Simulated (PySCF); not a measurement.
## Single-point calculation of CSe

The run: single-point calculation of CSe, SMILES [C][Se]. Method and program: RPA (PBE)/cc-pVTZ, RKS (PySCF 2.14.0).

The geometry comes from this level: PBE0-D4/def2-TZVP.

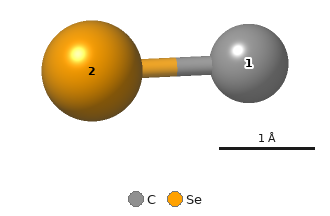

The structure (ball-and-stick view, seen at a tilt; atoms are numbered from 1 in the order of the input). Bond lengths as drawn: C–Se 1.67 Å.

Key numbers

- outcome: converged
- total energy: −2438.203927 hartree
- SCF energy: −2439.206669 hartree
- correlation energy: −0.563745 hartree
- basis functions: 73
- HOMO of the SCF reference: −7.03 eV
- LUMO of the SCF reference: −3.42 eV
- hardware: 1 thread of Arm Neoverse V2, 24 GiB of memory available, shared host
- wall time: 6.3 s
- peak memory: 0.34 GiB

The input (input.py)
```python
from pyscf import gto, dft
from pyscf.gw.rpa import RPA

mol = gto.Mole()
mol.atom = '''
C    0.000000   0.000000  -0.008520
Se   0.000000   0.000000   1.662780
'''
mol.max_memory = 1860
mol.basis = 'cc-pvtz'
mol.verbose = 3
mol.charge = 0
mol.build()

mf = dft.RKS(mol, xc='pbe')
mf.conv_tol = 1e-10
mf.grids.level = 5
mf.kernel()
if not mf.converged:
    mf = mf.newton().run(mf.mo_coeff, mf.mo_occ)

rpa = RPA(mf, frozen=10)
rpa.kernel()
e_exx = mf.to_hf().energy_tot(mf.make_rdm1())
energy = e_exx + rpa.e_corr
print('E = %.10f Eh' % energy)
```

Launched with:
```bash
OMP_NUM_THREADS=1 python input.py
```

The program's output
```
converged SCF energy = -2439.20666913054
E(RPA) = -2440.63735415659  E_corr = -0.563745272190957  E_hf = -2440.0736088844
E = -2438.2039270762 Eh
```

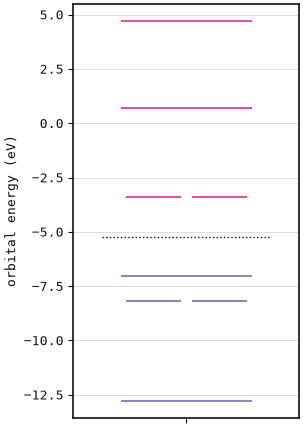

Orbital energies near the frontier (SCF reference); the dotted line parts filled from empty levels, and levels within 0.02 eV of each other stand side by side. Highest filled −7.03 eV, lowest empty −3.42 eV, 3.61 eV apart.
